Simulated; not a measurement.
# A thicker film of BaF2 (110) from two thinner ones

In a field along its normal an insulating film takes a dipole p. Written as a length, p/(ε₀AE), it should grow by 1 − 1/ε for each ångström added.

How it was computed: unnamed code, plane waves with PAW datasets (the program's set soft_2), PBE; fluorite films relaxed at a bulk in-plane lattice constant near the measured one, then held in weak fields of both signs with a dipole correction (A is the cell's area, E the outer field).

| run | distance between the outer atoms (Å) | p/(ε₀AE) (Å) |
| --- | --- | --- |
| 4 units | 6.547 | 5.294 |
| 6 units | 10.980 | 7.854 |
| 9 units | 17.651 | ? |

**Question.** What value belongs in the row marked “?”, and how far can the other rows tell?

Two rows fix a line: slope = (7.854 − 5.294) / (10.980 − 6.547) = 0.5775, intercept 1.5131. That slope means ε = 1/(1 − 0.5775) = 2.37. At 17.651 it gives 0.5775 × 17.651 + 1.5131 = 11.707 Å, beyond the rows fitted. Rounding of the rows alone allows about ±0.003 Å there; two rows can't show whether the line holds.

The run itself gives 11.685 Å: a miss of −0.022 Å, or 0.2 % of the value. The length is met to within 1 %, though ε is more sensitive than the length: the two thickest films give ε = 2.35.

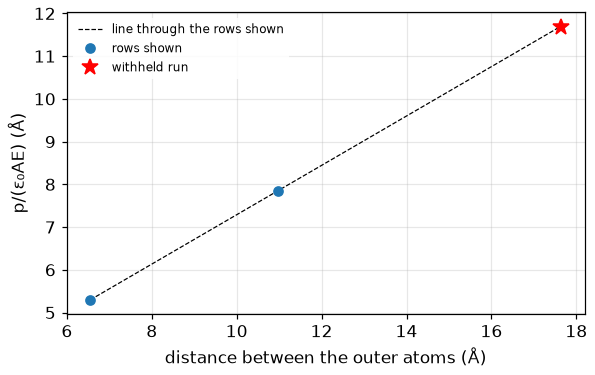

The fit and the withheld run.

Caveats: This is the electronic response alone. A unit is one step of the cut along the normal (a plane, a pair of planes or a cell), and the layers relax along it, away from their bulk spacing where the functional's lattice constant differs from the one held.

Measured cost of this study's runs, whether or not they are used above (BaF2), all on 8 threads of Arm Neoverse N1, shared host:

| run | level | atoms | k-mesh | cutoff | runs | wall time |
| --- | --- | --- | --- | --- | --- | --- |
| relaxation of atoms | PBE | 12 | 6×4×1 | 420 eV | 3 | 34 to 81 s each |
| SCF | PBE | 12 | 6×4×1 | 420 eV | 2 | 17 s each |
| relaxation of atoms | PBE | 18 | 6×4×1 | 420 eV | 1 | 2.7 min |
| SCF | PBE | 18 | 6×4×1 | 420 eV | 2 | 35 s each |
| relaxation of atoms and DOS | PBE | 27 | 6×4×1 | 420 eV | 1 | 7.3 min |
| SCF | PBE | 27 | 6×4×1 | 420 eV | 2 | 77 s each |
| relaxation of atoms | PBE | 27 | 6×4×1 | 420 eV | 2 | 3 min each |
| SCF and bands | PBE | 3 | 8×8×8 | 420 eV | 1 | 1.4 s |
| align-bands (post-processing) | PBE | 27 | – | – | 2 | 0.1 to 0.13 s each |
| SCF | HSE06 | 3 | 6×6×6 | 420 eV | 1 | 8.5 s |
